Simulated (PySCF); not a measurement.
**Excited-state calculation, with input and output: C5H4NOP**

The run: excited-state calculation of C5H4NOP. Method and program: TDA LDA/def2-SVPD, vertical, gas phase, core orbitals frozen in the response (PySCF 2.14.0).

The geometry comes from this level: GFN2-xTB. It belongs to a series of runs on one base structure; here: LDA/def2-SVPD; 6 states, TDA; grid level 3; conv 1e-07.

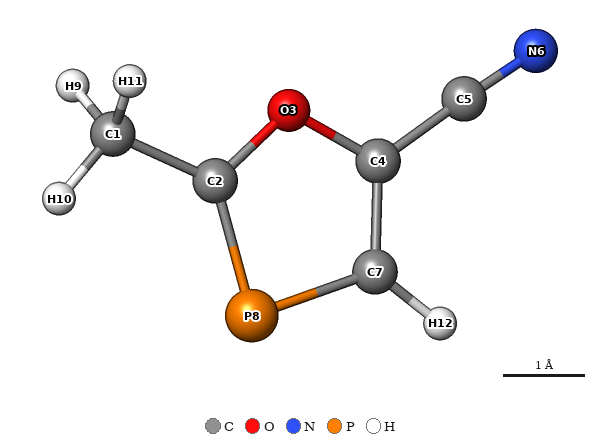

**Figure 1.** The structure (ball-and-stick view, seen at a tilt; atoms are numbered from 1 in the order of the input).

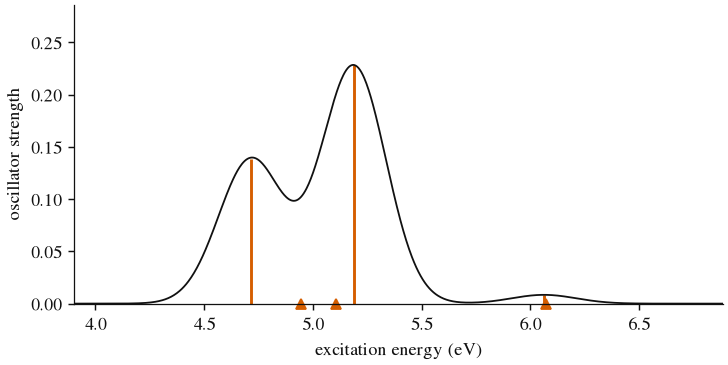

**Figure 2.** Computed excitations as sticks (degenerate states added up, dark ones marked on the axis), with a Gaussian envelope of 0.35 eV full width at half maximum, scaled to the tallest. Of the 6 states the lowest lies at 4.71 eV (f = 0.139); the strongest line is at 5.19 eV, or 239 nm (f = 0.228).

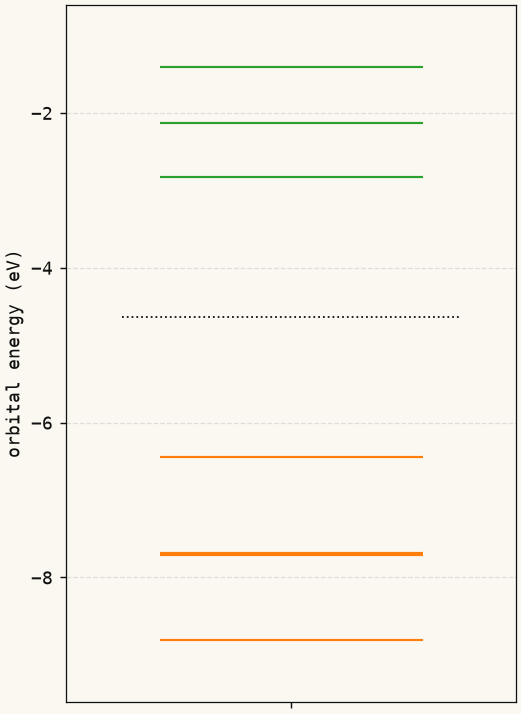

**Figure 3.** Orbital energies near the frontier; the dotted line parts filled from empty levels, and levels within 0.02 eV of each other stand side by side. Highest filled −6.45 eV, lowest empty −2.83 eV, 3.62 eV apart.

The input that produced these results follows, with the program's output.

The input
```
{"job": {"kind": "uv", "xc": "LDA", "basis": "def2-SVPD", "nstates": 6, "ntriplets": 5, "tda": true, "grid": 3, "scf": {"conv": 1e-07}}, "charge": 0, "multiplicity": 1}
C     -2.243913     0.032870    -0.046968
C     -0.793126    -0.295242    -0.087797
O      0.050620     0.712704     0.148169
C      1.331299     0.307112     0.093710
C      2.354988     1.244249     0.317800
N      3.216978     1.980004     0.494723
C      1.500679    -1.024437    -0.185164
P     -0.050958    -1.824656    -0.394961
H     -2.479786     0.808429    -0.776019
H     -2.828971    -0.855800    -0.265496
H     -2.519493     0.410235     0.938149
H      2.462882    -1.496154    -0.262172
```

The first line tells a small driver script what to run in PySCF; the rest is the geometry in Å.

Launched with:
```bash
OMP_NUM_THREADS=1 python <driver script> task.json out
```

Output
```
final grid: 156992 points
cycle   1  E = -659.8495845036  dE =  1.200e+00  |g| = 6.037e-01  |ddm| = 7.276e+00
cycle   2  E = -659.5509520494  dE =  2.986e-01  |g| = 1.297e+00  |ddm| = 2.452e+00
cycle   3  E = -659.8996343669  dE = -3.487e-01  |g| = 3.917e-01  |ddm| = 1.777e+00
cycle   4  E = -659.9320011312  dE = -3.237e-02  |g| = 1.138e-01  |ddm| = 5.009e-01
cycle   5  E = -659.9348498750  dE = -2.849e-03  |g| = 4.107e-02  |ddm| = 2.227e-01
cycle   6  E = -659.9352385180  dE = -3.886e-04  |g| = 1.201e-02  |ddm| = 5.961e-02
cycle   7  E = -659.9352580276  dE = -1.951e-05  |g| = 7.921e-03  |ddm| = 2.925e-02
cycle   8  E = -659.9352758316  dE = -1.780e-05  |g| = 1.784e-03  |ddm| = 1.354e-02
cycle   9  E = -659.9352767141  dE = -8.825e-07  |g| = 3.877e-04  |ddm| = 3.965e-03
cycle  10  E = -659.9352767360  dE = -2.187e-08  |g| = 2.137e-04  |ddm| = 7.345e-04
converged SCF energy = -659.9352767360

Static polarisability (au): isotropic 95.810, principal 58.194 93.058 136.179

Singlet excitations
state   eV       nm        f      main configurations
  1   4.7147    263.0   0.13888   H->L+1 0.37, H->L 0.33, H-2->L 0.23
  2   4.9446    250.7   0.00012   H-1->L 0.97
  3   5.1064    242.8   0.00014   H->L+2 0.99
  4   5.1873    239.0   0.22846   H->L 0.54, H->L+1 0.19, H-2->L 0.14
  5   6.0619    204.5   0.00785   H-1->L+1 0.48, H-4->L 0.23, H-3->L 0.19
  6   6.0733    204.1   0.00058   H->L+3 0.91

Triplet excitations (Tamm-Dancoff, eV): 3.2512 3.9789 4.6053 4.7424 4.9693
```

Summary

```csv
quantity,value
outcome,converged
total energy,−659.935277 hartree
HOMO,−6.45 eV
LUMO,−2.83 eV
dipole moment,4.07 D
mean polarisability,95.81 a.u.
lowest singlet excitation,4.71 eV
hardware,"1 CPU thread, shared host"
wall time,17 s
peak memory,0.74 GiB
```

Remarks

Settings chosen away from the usual ones: LDA/def2-SVPD; 6 states, TDA; grid level 3; conv 1e-07.

Hardware: one thread of Arm Neoverse V2. The machine was shared with other jobs.
